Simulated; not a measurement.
## Magnetic starts on NiSb in the zinc-blende structure

Several magnetic starts are tried on NiSb in the zinc-blende structure.

Program: an electronic-structure code. Level of theory: PBE with U = 4.8 eV on Ni d, ortho-atomic projectors; plane waves, U on orthogonalised atomic orbitals unless named otherwise, collinear spin, no spin–orbit coupling. Results are calculated unless marked as measured.

**1. The starting structure**

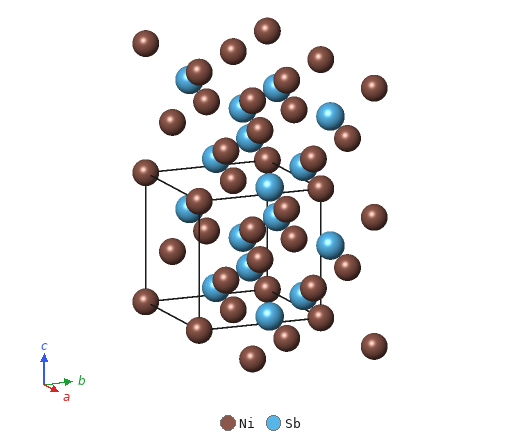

The cell as given, slightly off an axis (nickel brown, antimony blue). 2×1×2 cells are drawn. This picture shows the conventional cell, with its axes. Some periodic images of atoms are drawn too.

This cell was built for the study (zincblende prototype, lattice guessed from radii), not taken from an experiment; the compound need not form in this structure.

The cell was relaxed beforehand under PBEsol with U = 6 eV on Ni d, ortho-atomic projectors, from parallel moments.

**2. A first run with parallel moments**

One run in the crystal's own cell, under PBE with U = 4.8 eV on Ni d, ortho-atomic projectors, shows which elements keep a moment. Transition or f elements with 0.3 μB or more enter the spin model; moments induced on other atoms do not.

File input.yaml:

```yaml
crystal:
  lattice:
    - [0.0, 2.786690176, 2.786690176]
    - [2.786690176, 0.0, 2.786690176]
    - [2.786690176, 2.786690176, 0.0]
  atoms:
    - { symbol: Ni, position: [0.0, 0.0, 0.0], spin: 1.0 }
    - { symbol: Sb, position: [0.25, 0.25, 0.25] }
magnetization:
  spin_polarized: true
kpoints:
  mp_grid: { grid: [12, 12, 12] }
hamiltonian:
  xc: pbe
  hubbard:
    sites: [{ species: Ni, l: d, u_eff: 4.8 }]
    projectors: ortho-atomic
scf:
  occupations: { method: fermi_dirac, width: 0.1 }
output:
  eigenvalues: true
```

Command:

```console
$ dft run input.yaml --threads 4 --pin off --max-ram 8192MiB --backend cpu --events-out ev --progress --plain --runs-dir out
```

Numbers of over 12 decimals in the logs are rounded to 6 here.

What it wrote:

```text
Engine: dft, aarch64-unknown-linux-gnu
Pseudopotentials: kind: paw
Pseudopotential: Ni, paw, valence charge 18, recommended cutoff 420 eV (normal), Ni.paw
Pseudopotential: Sb, paw, valence charge 15, recommended cutoff 420 eV (normal), Sb.paw
Functional definition: PBE
  parameter kappa = 0.804
  parameter beta = 0.066725
  exchange = pbe_x(kappa = kappa, mu = beta*pi^2/3)
  correlation = pbe_c(beta = beta)
Crystal: 2 atoms, lattice volume = 43.281 Å³
Basis set: ecut = 420 eV, 869 PW (Γ)
Bands: 21, of which v1, the nominal top of the filled ones, is band 17 counted from 1 (16 counted from 0)
Symmetry: 24 space group operations
Space group: F-43m (ITA 216), of the structure as read, at distance tolerance 3.5e-5 Å
Magnetic group: BNS 216.74 (UNI 1576), of the structure as read, at distance tolerance 3.5e-5 Å
k-points: 72 of 1728 (time reversal used)
Non-local potential: Ni, projectors of the file, l = 0: 3, l = 1: 2, l = 2: 3, l = 3: 1
Non-local potential: Sb, projectors of the file, l = 0: 2, l = 1: 2, l = 2: 2, l = 3: 2
PAW form: soft (Blöchl's): semilocal exchange-correlation on the pseudo side does not see the compensation charge
PAW one-centre angular grid: Ni, 590 points (default); XC on 64 Gauss nodes
PAW one-centre angular grid: Sb, 590 points (default); XC on 64 Gauss nodes
Initial density: superposition of atomic densities (chi_scale 0.1, normalization cell)
Starting moments: Σ|m| = 1 μB on 1 of 2 sites
Initial wavefunctions: pseudopotential atomic-orbital guess
Functional: x = pbe(κ = 0.804, μ = 0.219515), c = pbe(β = 0.066725)
SCF iter   1: F=—  HF=-12323.551750 eV  |F-HF|=—  |Δ(HF+E_count)|=         —  Δρ=1.54e-1 (↑4.36e-2 ↓1.54e-1)  dr2=1.45e1  dr2_m=1.29e0  M=0.140 μB ∫|m|=0.168 μB  β_m=0.30  ethr=3.10e-3  ⟨swp⟩=5.4  Hψ=13082  notcnv=0
preconditioner: auto → Kerker (q_TF=auto, 2.608 Å⁻¹)  [metal: Δε(μ)=0.021 eV  Ē_g=19.341 eV  σ=0.100 eV  W_gap=0.05  n_scr=14 (ndim 8)  ℏωp=28.2 eV  f_vac=0.001  D(μ)=1.16/eV (n_scr^D=8)]
spin=Collinear: Kerker preconditioning applied to the charge; magnetization (m = ρ↑ − ρ↓) channel mixes plain (no charge-response kernel on spin).
SCF iter   2: F=—  HF=-12322.069633 eV  |F-HF|=—  |Δ(HF+E_count)|=    1.48e0  Δρ=3.80e-2 (↑3.80e-2 ↓3.32e-2)  dr2=8.37e-1  dr2_m=3.54e-1  M=0.263 μB ∫|m|=0.304 μB  β_m=0.30  ethr=3.10e-3  ⟨swp⟩=3.4  Hψ=7821  notcnv=0  defer=20
SCF iter   3: F=—  HF=-12321.937522 eV  |F-HF|=—  |Δ(HF+E_count)|=   1.32e-1  Δρ=4.13e-2 (↑1.94e-2 ↓4.13e-2)  dr2=1.05e0  dr2_m=2.83e-1  M=0.188 μB ∫|m|=0.230 μB  β_m=0.30  ethr=2.54e-3  ⟨swp⟩=2.6  Hψ=5583  notcnv=0  defer=17
[...]
SCF iter  16: F=-12321.786320 eV  HF=-12321.786320 eV  |F-HF|=4.16e-9  |Δ(HF+E_count)|=   1.04e-7  Δρ=2.24e-6 (↑2.01e-6 ↓2.24e-6)  dr2=1.26e-8  dr2_m=2.90e-10  M=0.000 μB ∫|m|=0.000 μB  β_m=0.96  ethr=2.09e-10  ⟨swp⟩=1.0  Hψ=8384  notcnv=0
iter 17 did not close the SCF: its close was put off for a magnetic moment that had not settled (scf_convergence_deferred on its scf_iter line)
SCF iter  17: F=-12321.786320 eV  HF=-12321.786320 eV  |F-HF|=3.82e-11  |Δ(HF+E_count)|=   5.39e-9  Δρ=1.48e-6 (↑1.48e-6 ↓1.16e-6)  dr2=4.40e-9  dr2_m=3.71e-11  M=-0.000 μB ∫|m|=0.000 μB  β_m=0.98  ethr=3.81e-11  ⟨swp⟩=1.0  Hψ=7202  notcnv=0
SCF iter  18: F=-12321.786320 eV  HF=-12321.786320 eV  |F-HF|=2.18e-11  |Δ(HF+E_count)|=   1.40e-9  Δρ=2.63e-7 (↑1.83e-7 ↓2.63e-7)  dr2=4.84e-11  dr2_m=1.26e-11  M=-0.000 μB ∫|m|=0.000 μB  ethr=1.33e-11  ⟨swp⟩=1.0  Hψ=7606  notcnv=0
SCF 1 converged in 18 iterations: F = -12321.786320 eV  dr2 = 4.84e-11
[...]
WARN: the starting moments were not kept: the SCF closed with an absolute magnetisation of 5.5e-6 μB, where they sum to 1 μB in size (1 site). That is at most 0.1 of that sum. Measured as dr2_m measures the in/out step, that magnetisation stands 3.2e-11 eV from none, at or under the dr2_threshold of 1.0e-7 eV: it is no larger than a step whose dr2_m would equal this threshold. The system may hold no moment; this SCF  [...]
SCF converged after 18 iterations
Magnetization: -0.0000 μB (16.5000 up, 16.5000 down)
Absolute magnetization: 0.0000 μB (∫|ρ↑−ρ↓|, with the PAW one-centre terms)
Spin contamination: 0.0000 ħ² per cell (⟨S²⟩ above its minimum at these occupations)
Per-site moments (μB) at R_I (Å): [(-3.2859738676591036e-6, 0.995505), (6.369153870255947e-7, 0.995505)]
Free energy (F): -12321.786320 eV
Harris-Foulkes:  -12321.786320 eV  (|F-HF|=2.18e-11)
Internal energy: -12321.741803 eV  (E = F + TS)
E sigma→0 (E₀):  -12321.764062 eV
Entropy (-TS):   -0.044517 eV (-22.259 meV/atom)
Fermi energy:    10.528506 eV
--- Per-component energies (eV) ---
  E_band       = -567.463300
  E_kinetic    = 496.373248
  E_local      = -6349.842954  (includes V_loc(G=0)·N_el)
  E_nonlocal   = 1010.779693
  E_hartree    = 2769.945167
  E_xc         = -222.774347
  E_vxc        = -205.016208  (∫ρ·V_xc dr)
  E_hubbard    = 1.836307  (on-site DFT+U / exact-exchange correction)
  E_vhub       = -18.303492  (the Hubbard potential's part of the band-sum identity)
  E_paw        = -6217.006633  (= ΣΔE_a)
  E_vpaw       = -1041.344683  (= ΣTr[D̂ρ^β])
  E_aug_tail   = 0.000538  (compensation charges beyond the density's cutoff)
  E_ewald      = -3811.052821
  E_smearing   = -0.044517  (= −TS)
  E_closure    = -0.000000  (closes the sum)
  Σ components = -12321.786320   (vs F -12321.786320, Δ=0.00e0)
--- Band table (eV; the first three rows and the last of 144) ---
  k-point 0 ↑: bands = [... 13 lower, 7.9592, 7.9592, 14.4925, 14.4925, 14.4925, 16.6743, 17.3581, 17.3581]
  k-point 1 ↑: bands = [... 13 lower, 7.9537, 7.9537, 13.5290, 14.2861, 14.2861, 16.8494, 17.6026, 17.6026]
  k-point 2 ↑: bands = [... 13 lower, 7.9469, 7.9469, 11.9629, 13.8367, 13.8367, 16.6461, 18.0758, 18.0758]
  k-point 71 ↓: bands = [... 13 lower, 8.1468, 8.2875, 8.8141, 8.9216, 9.8945, 18.0242, 18.8758, 19.4206]
Occupation matrices written to <dir>
```

Elapsed: 11 s, on 4 threads of Arm Neoverse N1, shared host; peak memory 0.46 GiB; 42 s of CPU time.

No atom keeps a moment above 0.05 μB.

The run ends non-magnetic; no element reaches 0.3 μB.

**3. Parallel start**

The parallel start is run again with a narrower occupation width, which is kinder to small moments.

input.yaml: that of step 2 with these lines changed.

```diff
@@ -18,3 +18,3 @@
 scf:
-  occupations: { method: fermi_dirac, width: 0.1 }
+  occupations: { method: fermi_dirac, width: 0.08 }
 output:
```

What it wrote:

```text
[...]
Crystal: 2 atoms, lattice volume = 43.281 Å³
Basis set: ecut = 420 eV, 869 PW (Γ)
Bands: 21, of which v1, the nominal top of the filled ones, is band 17 counted from 1 (16 counted from 0)
Symmetry: 24 space group operations
[...]
k-points: 72 of 1728 (time reversal used)
[...]
Starting moments: Σ|m| = 1 μB on 1 of 2 sites
[...]
SCF iter   1: F=—  HF=-12323.544883 eV  |F-HF|=—  |Δ(HF+E_count)|=         —  Δρ=1.54e-1 (↑4.36e-2 ↓1.54e-1)  dr2=1.45e1  dr2_m=1.30e0  M=0.137 μB ∫|m|=0.167 μB  β_m=0.30  ethr=3.10e-3  ⟨swp⟩=5.4  Hψ=13139  notcnv=0
[...]
SCF iter  17: F=-12321.778357 eV  HF=-12321.778357 eV  |F-HF|=8.37e-11  |Δ(HF+E_count)|=   5.13e-9  Δρ=1.42e-6 (↑1.42e-6 ↓1.13e-6)  dr2=4.20e-9  dr2_m=2.94e-11  M=-0.000 μB ∫|m|=0.000 μB  ethr=3.54e-11  ⟨swp⟩=1.0  Hψ=7178  notcnv=0
SCF 1 converged in 17 iterations: F = -12321.778357 eV  dr2 = 4.20e-9
[...]
SCF converged after 17 iterations
Magnetization: -0.0000 μB (16.5000 up, 16.5000 down)
Absolute magnetization: 0.0000 μB (∫|ρ↑−ρ↓|, with the PAW one-centre terms)
[...]
Per-site moments (μB) at R_I (Å): [(-4.42390498552838e-6, 0.995505), (5.015807917514985e-7, 0.995505)]
Free energy (F): -12321.778357 eV
[...]
Internal energy: -12321.750282 eV  (E = F + TS)
E sigma→0 (E₀):  -12321.764320 eV
Entropy (-TS):   -0.028075 eV (-14.038 meV/atom)
Fermi energy:    10.528893 eV
[...]
--- Band table (eV; the first three rows and the last of 144) ---
  k-point 0 ↑: bands = [... 13 lower, 7.9601, 7.9601, 14.4928, 14.4928, 14.4928, 16.6740, 17.3582, 17.3582]
  k-point 1 ↑: bands = [... 13 lower, 7.9546, 7.9546, 13.5293, 14.2863, 14.2863, 16.8492, 17.6027, 17.6027]
  k-point 2 ↑: bands = [... 13 lower, 7.9478, 7.9478, 11.9634, 13.8369, 13.8369, 16.6461, 18.0759, 18.0759]
  k-point 71 ↓: bands = [... 13 lower, 8.1485, 8.2883, 8.8140, 8.9232, 9.8951, 18.0242, 18.8757, 19.4206]
Occupation matrices written to <dir>
```

It took 10 s on 4 threads; peak memory 0.46 GiB.

No atom keeps a moment above 0.05 μB.

The run ends non-magnetic.

**4. Compensated q=(0,1/2,1/2) +− start**

Some crystals lose a parallel moment but keep an opposed one, so this pattern is tried.

input.yaml, the sections that differ from step 3:

```yaml
crystal:
  lattice:
    - [0.0, 2.786690176, 2.786690176]
    - [5.573380352, 0.0, 5.573380352]
    - [5.573380352, 2.786690176, 2.786690176]
  atoms:
    - { symbol: Ni, position: [0.0, 0.0, 0.0], spin: 1.0 }
    - { symbol: Ni, position: [0.0, 0.5, 0.0], spin: -1.0 }
    - { symbol: Sb, position: [0.25, 0.0, 0.25] }
    - { symbol: Sb, position: [0.25, 0.5, 0.25] }
output:
  eigenvalues: true
  write_density: true
  write_potential: true
  elf: true
  volumetric_format: npy
# magnetization, kpoints, hamiltonian, scf: as in step 3
```

What it wrote:

```text
[...]
Crystal: 4 atoms, lattice volume = 86.562 Å³
Basis set: ecut = 420 eV, 1715 PW (Γ)
Bands: 41, of which v1, the nominal top of the filled ones, is band 33 counted from 1 (32 counted from 0)
Symmetry: 8 space group operations
[...]
k-points: 196 of 1728 (time reversal used)
[...]
Starting moments: Σ|m| = 2 μB on 2 of 4 sites
[...]
k-point 1 ↑: bands = [... 29 lower, 8.1078, 8.7179, 9.9048, 10.2172, 13.5291, 14.2861, 14.2862, 15.1329, ... 4 higher]
  k-point 2 ↑: bands = [... 29 lower, 8.0890, 8.8114, 9.8421, 10.6261, 11.9631, 13.8367, 13.8368, 15.3764, ... 4 higher]
  k-point 195 ↓: bands = [... 29 lower, 8.2885, 8.8139, 8.8139, 8.9222, 8.9222, 9.8951, 9.8951, 18.0241, ... 4 higher]
Occupation matrices written to <dir>
[key lines of the parts left out:]
SCF converged after 17 iterations
Magnetization: 0.0000 μB (33.0000 up, 33.0000 down)
Free energy (F): -24643.556463 eV
Fermi energy:    10.525945 eV
```

The job ended after 2.7 min (4 threads; peak memory 1.6 GiB; 11 min of CPU time).

No atom keeps a moment above 0.05 μB.

The run ends non-magnetic.

**5. Compensated q=(0,0,1/2) +− start**

Some crystals lose a parallel moment but keep an opposed one, so this pattern is tried.

This run holds the same structure in another cell (b 7.882 → 3.941 Å, c 6.826 → 7.882 Å, α 30.0 → 60.0°, β 54.7 → 60.0°).

input.yaml, the sections that differ from step 4:

```yaml
crystal:
  lattice:
    - [0.0, 2.786690176, 2.786690176]
    - [2.786690176, 0.0, 2.786690176]
    - [5.573380352, 5.573380352, 0.0]
  atoms:
    - { symbol: Ni, position: [0.0, 0.0, 0.0], spin: 1.0 }
    - { symbol: Ni, position: [0.0, 0.0, 0.5], spin: -1.0 }
    - { symbol: Sb, position: [0.25, 0.25, 0.125] }
    - { symbol: Sb, position: [0.25, 0.25, 0.625] }
kpoints:
  mp_grid: { grid: [12, 12, 6] }
output:
  eigenvalues: true
# magnetization, hamiltonian, scf: as in step 4
```

What it wrote:

```text
[...]
Crystal: 4 atoms, lattice volume = 86.562 Å³
Basis set: ecut = 420 eV, 1701 PW (Γ)
Bands: 41, of which v1, the nominal top of the filled ones, is band 33 counted from 1 (32 counted from 0)
Symmetry: 6 space group operations
[...]
k-points: 98 of 864 (time reversal used)
[...]
Starting moments: Σ|m| = 2 μB on 2 of 4 sites
[...]
k-point 1 ↑: bands = [... 29 lower, 8.0714, 8.7023, 12.6790, 12.6790, 13.5293, 14.2863, 14.2863, 16.1308, ... 4 higher]
  k-point 2 ↑: bands = [... 29 lower, 8.0124, 9.3770, 11.9634, 12.9513, 12.9513, 13.8369, 13.8369, 16.2387, ... 4 higher]
  k-point 97 ↓: bands = [... 29 lower, 8.1070, 8.7672, 8.7672, 9.4621, 9.4621, 11.0576, 11.0576, 16.3317, ... 4 higher]
Occupation matrices written to <dir>
[key lines of the parts left out:]
SCF converged after 18 iterations
Magnetization: 0.0000 μB (33.0000 up, 33.0000 down)
Free energy (F): -24643.556714 eV
Fermi energy:    10.528914 eV
```

It took 90 s on 4 threads; peak memory 0.94 GiB; 5.9 min of CPU time.

No atom keeps a moment above 0.05 μB.

The run ends non-magnetic.

**6. What came out**

| Quantity | Value |
| --- | --- |
| start “parallel +” | non-magnetic |
| start “compensated q=(0,1/2,1/2) +−” | non-magnetic |
| start “compensated q=(0,0,1/2) +−” | non-magnetic |

In words: NiSb in the zinc-blende structure keeps no moment at this level from any start that finished. The cell was built from a prototype and relaxed; a distortion that needs a larger cell, or another structure that the compound may prefer, is not captured.

[Logs and program files are shortened in this print: banners, set-up blocks, solver, clock and traceback lines can be left out without a mark of their own.]

[Logs are printed without paths, hosts, clocks, repeated set-up lines and the standing remarks that a program may print on its own settings, such as how far it seeks lower states.]

[Hosts, paths, dates, database ids (printed as entryN), source tags and the programs' standing remarks are cut or masked in the printed files.]

[Where a cell is said to come from a database of computed structures, the database is the Materials Project.]
